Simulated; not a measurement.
# Single-point calculation, with input and output: Si$_{4}$N

The run: single-point calculation of Si$_{4}$N (Immm, 5 atoms in the cell). Method and program: DFT, PBE, plane waves, PAW, no spin polarisation.

The structure was made by a generator, so it may or may not be a known phase. Some settings of this run were made unusual or wrong on purpose.

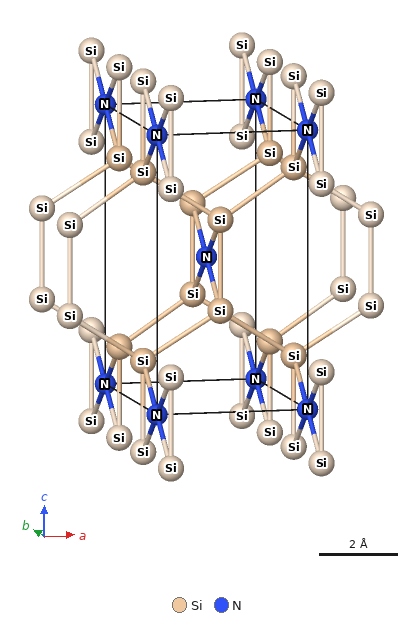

Figure 1. The input geometry (ball-and-stick view of the cell 2 times as large as that of the calculation, set on its symmetry axes, seen slightly off an axis; neighbours outside the cell are drawn fainter). Near neighbours in the crystal (not all of them lie inside the picture): Si has 1 N at 1.93 Å and 3 Si at 2.36 to 2.37 Å; N has 4 Si at 1.93 Å.

The input:
```yaml
crystal:
  lattice:
    - [-1.9914194271, 2.836803744, 3.6310489552]
    - [1.9914194271, -2.836803744, 3.6310489552]
    - [1.9914194271, 2.836803744, -3.6310489552]
  atoms:
    - { symbol: Si, position: [0.8936900746, 0.1628286008, 0.7308614738] }
    - { symbol: Si, position: [0.1063099254, 0.8371713992, 0.2691385262] }
    - { symbol: Si, position: [0.431967127, 0.1628286008, 0.2691385262] }
    - { symbol: Si, position: [0.568032873, 0.8371713992, 0.7308614738] }
    - { symbol: "N", position: [0.0, 0.0, 0.0] }
basis:
  ecutwfc: 420
kpoints:
  mp_grid: { grid: [12, 12, 12] }
hamiltonian:
  xc: pbe
scf:
  occupations: { method: methfessel_paxton, width: 5.0 }
  max_iter: 80
output:
  forces: true
  eigenvalues: true
  stress: true
```

Machine: 1 thread of Intel Xeon @ 2.70GHz, 189 GiB of memory available, shared host.

Launch command:
```bash
dft run input.yaml --threads 1 --pin off --max-ram 2560MiB --backend cpu --events-out ev --progress --plain --runs-dir out
```

Log:
```
band count auto-derived: 38 (N_el = 21.0; filled up to band 11; 16 by the electrons, moments and atoms)
Engine: dft, x86_64-unknown-linux-gnu
Pseudopotentials: kind: paw
Pseudopotential: Si, paw, valence charge 4, recommended cutoff 420 eV (normal), Si.paw
Pseudopotential: N, paw, valence charge 5, recommended cutoff 420 eV (normal), N.paw
Functional definition: PBE
  parameter kappa = 0.804
  parameter beta = 0.06672455060314922
  exchange = pbe_x(kappa = kappa, mu = beta*pi^2/3)
  correlation = pbe_c(beta = beta)
Crystal: 5 atoms, lattice volume = 82.051 Å³
Basis set: ecut = 420 eV, 1623 PW (Γ), exchange–correlation on 72×72×72 points (8 copies of the dense FFT grid, shifted against one another)
Bands: 38, of which v1, the nominal top of the filled ones, is band 11 counted from 1 (10 counted from 0)
Symmetry: 8 space group operations
Space group: Immm (ITA 71), of the structure as read, at distance tolerance 4.3e-5 Å
k-points: 280 of 1728
Non-local potential: Si, projectors of the file, l = 0: 2, l = 1: 2, l = 2: 2
Non-local potential: N, projectors of the file, l = 0: 2, l = 1: 2, l = 2: 1
PAW form: soft (Blöchl's): semilocal exchange-correlation on the pseudo side does not see the compensation charge
PAW one-centre angular grid: Si, 110 points (default); XC on 64 Gauss nodes
PAW one-centre angular grid: N, 110 points (default); XC on 64 Gauss nodes
Initial density: superposition of atomic densities (neutral atoms: chi_scale 0, normalization atom), corrected by the library's trained network
Initial wavefunctions: pseudopotential atomic-orbital guess
Functional: x = pbe(κ = 0.804, μ = 0.2195149727645171), c = pbe(β = 0.06672455060314922)
SCF iter   1: F=—  HF=-2924.637580 eV  |F-HF|=—  |Δ(HF+E_count)|=         —  Δρ=7.74e-3  dr2=4.82e-2  ethr=1.77e-3  ⟨swp⟩=6.4  Hψ=54312  notcnv=0
preconditioner: auto → Kerker (q_TF=auto, 2.174 Å⁻¹)  [metal: Δε(μ)=0.002 eV  Ē_g=17.246 eV  σ=5.000 eV  W_gap=0.00  n_scr=14 (ndim 8)  ℏωp=18.8 eV  f_vac=0.000  D(μ)=1.91/eV (n_scr^D=14)]
SCF iter   2: F=—  HF=-2924.632925 eV  |F-HF|=—  |Δ(HF+E_count)|=   4.66e-3  S|Δr|=    0.00e0  Δρ=4.26e-3  dr2=1.68e-2  ethr=2.30e-4  ⟨swp⟩=1.0  Hψ=12880  notcnv=0
SCF iter   3: F=—  HF=-2924.631069 eV  |F-HF|=—  |Δ(HF+E_count)|=   1.86e-3  S|Δr|=    0.00e0  Δρ=8.75e-4  dr2=4.00e-4  ethr=7.99e-5  ⟨swp⟩=1.0  Hψ=10640  notcnv=0
SCF iter   4: F=—  HF=-2924.631133 eV  |F-HF|=—  |Δ(HF+E_count)|=   6.42e-5  S|Δr|=    0.00e0  Δρ=2.10e-4  dr2=7.07e-5  ethr=1.91e-6  ⟨swp⟩=2.1  Hψ=16676  notcnv=0
SCF iter   5: F=—  HF=-2924.631108 eV  |F-HF|=—  |Δ(HF+E_count)|=   2.47e-5  S|Δr|=    0.00e0  Δρ=7.22e-5  dr2=8.35e-6  ethr=3.37e-7  ⟨swp⟩=2.7  Hψ=18922  notcnv=0
SCF iter   6: F=—  HF=-2924.631113 eV  |F-HF|=—  |Δ(HF+E_count)|=   4.62e-6  S|Δr|=    0.00e0  Δρ=1.75e-5  dr2=4.34e-7  ethr=3.98e-8  ⟨swp⟩=2.2  Hψ=18003  notcnv=0
SCF iter   7: F=-2924.631114 eV  HF=-2924.631113 eV  |F-HF|=1.40e-8  |Δ(HF+E_count)|=   3.77e-7  S|Δr|=    0.00e0  Δρ=4.24e-6  dr2=1.72e-8  ethr=4.76e-10  ⟨swp⟩=7.0  Hψ=45483  notcnv=0
SCF 1 converged in 7 iterations: F = -2924.631114 eV  dr2 = 1.72e-8
  greatest PAW one-centre occupation: 0.808 electrons in one spin orbital (limit 2), on the N atom at site 4 (counted from 0), in its partial waves of l = 0
```

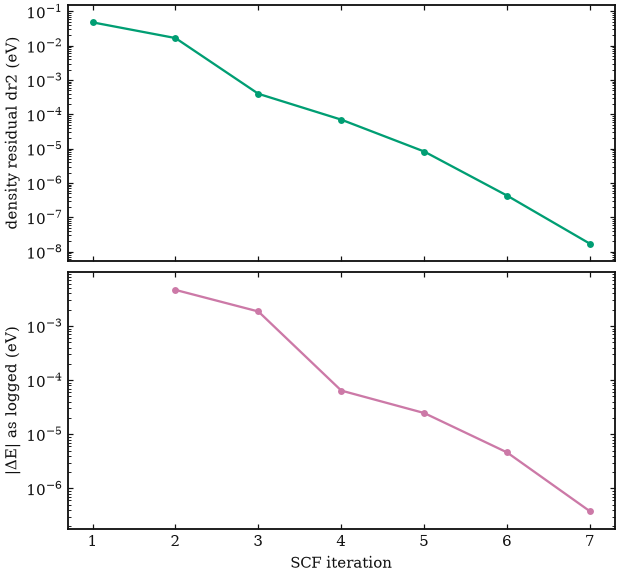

Figure 2. Convergence of the self-consistent field: density residual dr2 and size of the energy change against the SCF iteration. The residual falls at every step.

```
SCF converged after 7 iterations
Stability not checked: this state was not tested for a lower state beside it, because cold or Methfessel-Paxton smearing, or corrected tetrahedra, fill the levels in a way that the test cannot read (fill_not_monotonic; see scf.lower_state_search)
Free energy (F): -2924.631114 eV
Harris-Foulkes:  -2924.631113 eV  (|F-HF|=1.40e-8)
Internal energy: -2925.621730 eV  (E = F + TS)
E sigma→0 (E₀):  -2924.878768 eV
Entropy (-TS):   0.990617 eV (198.123 meV/atom)
Fermi energy:    7.419107 eV
Step filling:    the computed levels leave a gap of 0.0013 eV = 0.0 smearing widths at the electron count; against every level under it full and every level over it empty, smearing changes F+E_penalty+E_count by +758.556 meV and its σ→0 estimate by +510.902 meV
--- Per-component energies (eV) ---
  E_band       = 18.661740
  E_kinetic    = 293.199497
  E_local      = -414.537835  (includes V_loc(G=0)·N_el)
  E_nonlocal   = 147.965495
  E_hartree    = 141.918003
  E_xc         = -281.572099
  E_vxc        = -264.323371  (∫ρ·V_xc dr)
  E_paw        = -2176.794575  (= ΣΔE_a)
  E_vpaw       = -27.479010  (= ΣTr[D̂ρ^β])
  E_aug_tail   = 0.000116  (compensation charges beyond the density's cutoff)
  E_ewald      = -635.800333
  E_smearing   = 0.990617  (= −TS)
  E_closure    = 0.000000  (closes the sum)
  Σ components = -2924.631114   (vs F -2924.631114, Δ=0.00e0)
--- Forces (eV/Å), atoms counted from 1 ---
  atom   1  Si    -0.00000000    -0.04935922     0.18240155
  atom   2  Si     0.00000000     0.04935922    -0.18240155
  atom   3  Si     0.00000000     0.04935922     0.18240155
  atom   4  Si    -0.00000000    -0.04935922    -0.18240155
  atom   5  N      0.00000000     0.00000000    -0.00000000
  max |Σ_I F_I| component: 2.78e-17 eV/Å
--- Stress (GPa, compression-positive) ---
        0.608893      -0.000000       0.000000
       -0.000000      -3.037911       0.000000
        0.000000       0.000000       2.171010
  P = ⅓ Tr σ = -0.0860 GPa (-0.860 kbar)
--- Band table (eV; the first three rows and the last of 280) ---
  k-point 0: bands = ["-9.6984", "-2.8753", "-2.1245", "-0.2224", "0.0662", "3.2283", "3.6871", "3.8501", "4.7750", "5.7166", "7.3326", "8.6117", "9.6103", "10.1524", "10.3181", "12.1325", "12.7914", "13.8582", "14.2890", "15.2816", "16.0424", "16.4096", "16.8465", "17.4725", "17.9860", "18.5459", "21.0032", "21.4636", "21.4689", "21.9854", "24.3916", "24.8954", "24.9207", "25.5924", "25.9190", "26.2037", "26.3171", "26.3743"]
  k-point 1: bands = ["-9.6772", "-3.0154", "-1.9182", "-0.5445", "0.3971", "3.1033", "3.4730", "4.0166", "4.8613", "5.4251", "7.0858", "9.0024", "9.3246", "10.1218", "11.0990", "12.0437", "12.8212", "13.9571", "14.2930", "15.4422", "15.4806", "16.3381", "16.8046", "17.8538", "18.2683", "18.5306", "20.4925", "21.1170", "22.0368", "22.2790", "24.4047", "24.4584", "24.9115", "25.1084", "25.5873", "25.7587", "26.2982", "26.4790"]
  k-point 2: bands = ["-9.6186", "-3.2385", "-1.5020", "-0.8910", "0.6634", "2.9527", "3.1754", "3.9765", "4.9784", "5.1452", "6.4961", "9.0616", "9.9927", "10.5037", "11.7879", "12.1447", "12.4658", "13.7314", "14.8023", "15.3278", "15.3658", "16.1735", "16.4438", "18.3623", "18.4837", "19.5310", "20.1274", "20.4227", "22.0515", "23.1341", "23.5672", "24.3649", "24.3661", "24.7612", "25.0038", "25.8342", "25.8607", "26.3874"]
  k-point 279: bands = ["-9.3595", "-3.7609", "-3.5157", "-0.5119", "2.2594", "2.6626", "3.0565", "5.8000", "6.6936", "6.8165", "7.2706", "8.8791", "9.2921", "10.2746", "10.6718", "11.1382", "12.6628", "12.9037", "13.3753", "14.2400", "15.1338", "15.3678", "15.6411", "17.6715", "17.7641", "17.9968", "20.1776", "20.6981", "20.7150", "21.1590", "21.7715", "23.0869", "24.3027", "26.6870", "26.6952", "26.9562", "27.6045", "27.7166"]
```

Outcome:

```csv
quantity,value
outcome,converged
space group (tolerance 0.01 Å),Immm (71)
electrons treated,21
free energy,−2924.6311 eV
Fermi energy,7.419 eV
gap on the k-point mesh,none (metallic)
pressure,−0.09 GPa
largest force (length of the vector),0.189 eV/Å
wall time,53 s
peak memory,0.84 GiB
```

This input holds a deliberate fault: a smearing of electronvolts (`scf.occupations`). So wide a smearing fills empty bands and washes out gaps and moments. The program still converged, but the numbers can't be taken as results for the intended system.
